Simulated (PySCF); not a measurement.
## Single-point calculation, with input and output: Pb2H4O4

The run: single-point calculation of Pb2H4O4 (Pb2(OH)2(OH)2). Method and program: RKS PBE, Pb def2-SVP with ECP60, O def2-SVP, H def2-SVP; non-relativistic Hamiltonian with a scalar-relativistic core potential; density fitting (PySCF 2.14.0).

It belongs to a series of runs on one base structure; here: the relaxed geometry in its symmetry frame.

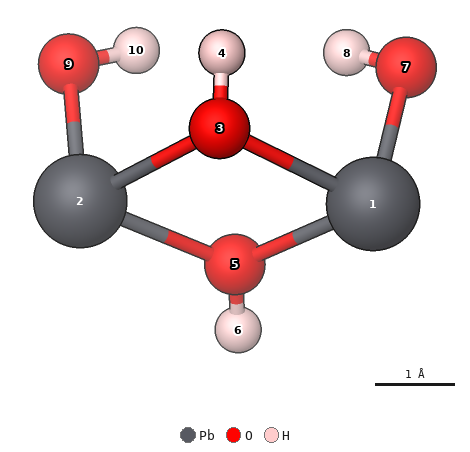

Figure 1. The input geometry (ball-and-stick view, seen on its broad side; atoms are numbered from 1 in the order of the input). Sticks mark near contacts. Bond lengths as drawn: H–O 0.98 Å and O–Pb 2.15 to 2.33 Å.

Input:
```python
mol = gto.M(atom='''
Pb    -0.12740     0.09569     1.86214
Pb    -0.12740     0.09569    -1.86214
O      0.81853     1.12422    -0.00000
H      1.77249     0.89706    -0.00000
O     -0.91984    -1.05161     0.00000
H     -1.74950    -1.56471     0.00000
O      1.59475    -1.15395     2.14619
H      1.77204    -1.67425     1.33747
O      1.59475    -1.15395    -2.14619
H      1.77204    -1.67425    -1.33747''',
    basis={'Pb': 'def2-SVP', 'O': 'def2-SVP', 'H': 'def2-SVP'},
    ecp={'Pb': 'def2-SVP'},
    charge=0, spin=0)
mf = dft.RKS(mol, xc='PBE')
mf.grids.atom_grid = (50, 194)  # f atoms: at least (60, 302), unpruned
mf = mf.density_fit()  # Pb def2-universal-JKFIT, O def2-universal-JKFIT, H def2-universal-JKFIT
mf.conv_tol = 1e-08; mf.max_cycle = 55
mf.kernel(dm0)
```

The script is an equivalent of the set-up of the self-consistent field. The run itself was carried out by a driver, which started from the orbitals of the step before it where there was one and computed the further properties.

Run on 2 threads of Arm Neoverse V1, 24 GiB of memory available, shared host.

Launch command:
```bash
OMP_NUM_THREADS=2 python <driver script>
```

Log:
```
init E= -705.226700622064
  HOMO = 0.0271927644531303  LUMO = 0.0286277725622609  gap/eV = 0.03905
cycle= 1 E= -675.200352861738  delta_E=   30  |g|= 5.92  |ddm|= 8.66
  HOMO = -0.398784188889637  LUMO = -0.333493941707237  gap/eV = 1.77664
cycle= 2 E= -585.849191613733  delta_E= 89.4  |g|= 16.6  |ddm|=   22
  HOMO = -0.628496484833812  LUMO = -0.47099953912463  gap/eV = 4.28571
cycle= 3 E= -680.796000890606  delta_E= -94.9  |g|= 5.65  |ddm|= 18.9
  HOMO = -0.185460018898294  LUMO = -0.164854493701082  gap/eV = 0.56070
cycle= 4 E= -686.321929390082  delta_E= -5.53  |g|= 2.17  |ddm|= 6.73
  HOMO = -0.156437802587864  LUMO = -0.117515287785924  gap/eV = 1.05914
cycle= 5 E= -684.426912386932  delta_E=  1.9  |g|= 4.07  |ddm|= 6.56
  HOMO = -0.22431827290022  LUMO = -0.109053992793026  gap/eV = 3.13650
cycle= 6 E= -688.504391226375  delta_E= -4.08  |g|= 0.852  |ddm|= 3.15
  HOMO = -0.187050785350909  LUMO = -0.0935943185830972  gap/eV = 2.54308
cycle= 7 E= -688.401328048638  delta_E= 0.103  |g|= 1.13  |ddm|=  1.5
  HOMO = -0.201807710082212  LUMO = -0.0784841221806083  gap/eV = 3.35581
cycle= 8 E= -688.663385716709  delta_E= -0.262  |g|= 0.283  |ddm|= 0.943
  HOMO = -0.20233293372689  LUMO = -0.0750796119855899  gap/eV = 3.46274
cycle= 9 E= -688.681261938128  delta_E= -0.0179  |g|= 0.0421  |ddm|= 0.267
  HOMO = -0.208046491936389  LUMO = -0.0738082058085361  gap/eV = 3.65281
cycle= 10 E= -688.681939530449  delta_E= -0.000678  |g|= 0.0163  |ddm|= 0.0895
  HOMO = -0.206283680368317  LUMO = -0.0734822313931147  gap/eV = 3.61371
cycle= 11 E= -688.68200222948  delta_E= -6.27e-05  |g|= 0.0067  |ddm|= 0.025
  HOMO = -0.206590040788204  LUMO = -0.0736226599853467  gap/eV = 3.61823
cycle= 12 E= -688.682011132238  delta_E= -8.9e-06  |g|= 0.00177  |ddm|= 0.00498
  HOMO = -0.206662649117455  LUMO = -0.0735782322559864  gap/eV = 3.62141
cycle= 13 E= -688.682012030965  delta_E= -8.99e-07  |g|= 0.000349  |ddm|= 0.00194
  HOMO = -0.206690257745432  LUMO = -0.0735763374278946  gap/eV = 3.62221
cycle= 14 E= -688.682012062759  delta_E= -3.18e-08  |g|= 0.0001  |ddm|= 0.000433
  HOMO = -0.206695123685325  LUMO = -0.0735757380216526  gap/eV = 3.62236
cycle= 15 E= -688.682012065427  delta_E= -2.67e-09  |g|= 1.71e-05  |ddm|= 0.000138
  HOMO = -0.206692315366243  LUMO = -0.0735760811042709  gap/eV = 3.62228
```

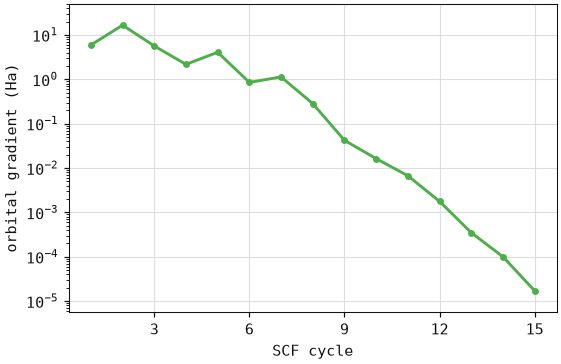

Figure 2. Convergence of the self-consistent field: orbital gradient against the SCF cycle. The residual comes down, with one marked jump up, by a factor of about 3, at step 2.

```
Extra cycle  E= -688.682012064907  delta_E= 5.2e-10  |g|= 5.02e-05  |ddm|= 6.64e-05
converged SCF energy = -688.682012064907
```

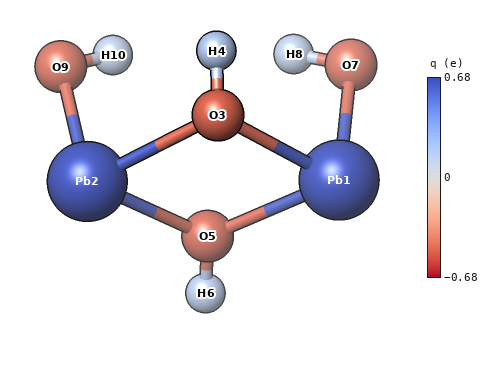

Figure 3. Mulliken charges, as the colour of each atom (ball-and-stick view, seen on its broad side; atoms are numbered from 1 in the order of the input; Mulliken charges depend strongly on the basis). By element: Pb +0.65, O −0.50 to −0.48 and H +0.15 to +0.18 e.

Summary:

| quantity | value |
| --- | --- |
| outcome | converged |
| total energy | −688.682012 hartree |
| HOMO | −5.62 eV |
| LUMO | −2.00 eV |
| dipole moment | 3.81 D |
| wall time | 8.3 s (CPU time 17 s) |
| peak memory | 2.1 GiB |
